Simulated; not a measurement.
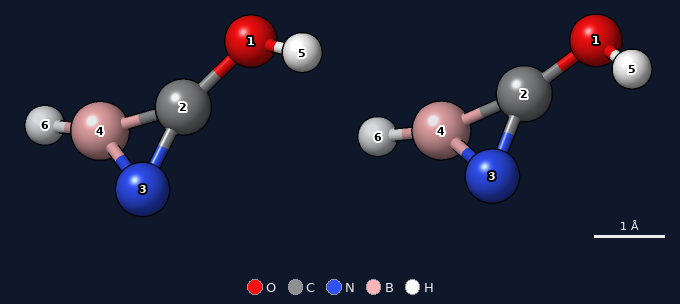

Two geometries of CH₂BNO, drawn at one scale. One is the start of a relaxation, the other its converged end. The picture is a ball-and-stick view, seen from a free direction.

These are results of RKS PBE/6-31G, not measurements. Settings: no spin polarisation; force threshold 0.02 eV/Å; at most 40 steps.

> Which of the two is the end point?

The right one is the relaxed one. The run prepares the start of a later molecular dynamics calculation, from a guessed geometry. After 6 geometry steps the energy has fallen by 8.67 kcal/mol. Largest force component: 1.2 eV/Å at the start, 0.0097 eV/Å at the end. The atom that moves furthest after the best rigid fit is H5 (0.29 Å). By element the largest moves are H 0.29 Å, N 0.24 Å, C 0.22 Å, O 0.08 Å, B 0.06 Å. Near-neighbour distances that change, for instance: O1–C2 1.386 → 1.341 Å, C2–B4 1.439 → 1.471 Å, C2–N3 1.379 → 1.352 Å, O1–H5 1.027 → 1.000 Å. Among the angles between lasting bonds that change: O1–C2–B4 146.8° → 163.4°, O1–C2–N3 148.7° → 133.3°, C2–O1–H5 120.7° → 111.1°. The run took of the order of 6 core-seconds on a shared host.
